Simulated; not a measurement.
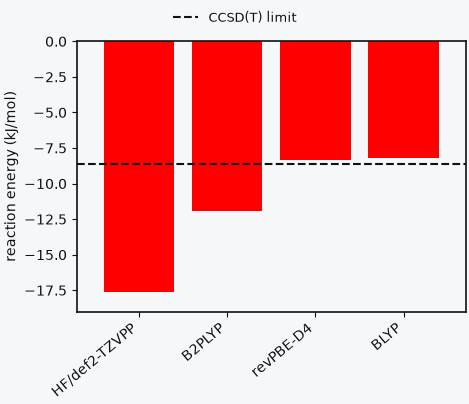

Electronic reaction energy of SnSiH₆O ([SiH3][O][SnH3]) + CH₈GeSi (C[SiH2][GeH3]) → CH₈SiSn (C[SiH2][SnH3]) + GeSiH₆O ([SiH3][O][GeH3]) (SMILES in brackets) at several levels (functionals in def2-TZVPP unless a basis is named), isolated molecules at PBE0-D4 triple-zeta geometries, minima by their frequencies, no zero-point or thermal terms. The line is frozen-core CCSD(T) at the basis limit (MP2 extrapolated from triple and quadruple zeta, plus CCSD(T) less MP2 in a smaller set). B2PLYP holds a correlation term that converges slowly with the basis, so part of the distance to the limit is basis error. No dispersion term is added to B2PLYP and BLYP. Core potentials past Kr. The limit lies 4.1 kJ/mol from CCSD(T)/def2-TZVPP, so the line itself is uncertain by a part of that.

What range do the values span, the line included?

From −17.6 kJ/mol (HF/def2-TZVPP) to −8.2 kJ/mol (BLYP).

Give the values.

| level | kJ/mol | less CCSD(T) limit |
| --- | --- | --- |
| HF/def2-TZVPP | −17.6 | −9.0 |
| B2PLYP | −11.9 | −3.3 |
| revPBE-D4 | −8.3 | 0.3 |
| BLYP | −8.2 | 0.4 |
| CCSD(T) limit | −8.6 | 0.0 |

Note: no scalar relativity up to krypton; outer-core shells are correlated without core-valence functions, which makes the correlated values less sure; spin-orbit coupling is left out, and with Sn it can shift these values.
